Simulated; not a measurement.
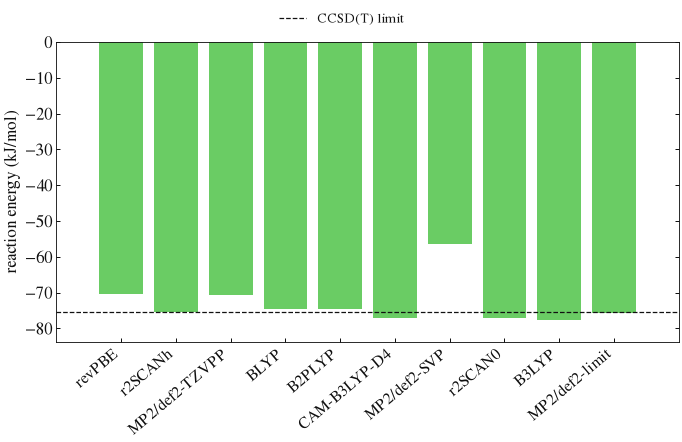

Electronic reaction energy of GeHOCl₃ ([OH][Ge]([Cl])([Cl])[Cl]) + BSiH₄OF (FBO[SiH3]) → GeHCl₃ ([Cl][GeH]([Cl])[Cl]) + BSiH₄O₂F (O[SiH2]OBF) (SMILES in brackets) at several levels (functionals in def2-TZVPP unless a basis is named), isolated molecules at PBE0-D4 triple-zeta geometries, minima by their frequencies, no zero-point or thermal terms. The line is frozen-core CCSD(T) at the basis limit (MP2 extrapolated from triple and quadruple zeta, plus CCSD(T) less MP2 in a smaller set). B2PLYP holds a correlation term that converges slowly with the basis, so part of the distance to the limit is basis error. No dispersion term is added to revPBE, r2SCANh, BLYP, B2PLYP, r2SCAN0 and B3LYP. The distance of MP2/def2-TZVPP and MP2/def2-SVP to the limit includes basis error. The limit lies 5.1 kJ/mol from CCSD(T)/def2-TZVPP, so the line itself is uncertain by a part of that.

Question: What do zero-point energy and temperature add?

Answer: Zero-point change 2.8 kJ/mol; at 298.15 K and 1 bar the CCSD(T) limit plus thermal terms gives an enthalpy of reaction of −74.0 and a free energy of −70.7 kJ/mol (harmonic PBE0-D4 modes, ideal gas).

Question: Which level comes closest to the line (CCSD(T) limit), and which misses most?

Answer: Closest r2SCANh (−75.5 kJ/mol), against −75.4 kJ/mol; farthest MP2/def2-SVP (−56.4 kJ/mol).

Note: no scalar relativity up to krypton; outer-core shells are correlated without core-valence functions, which makes the correlated values less sure; one conformer of each flexible molecule.
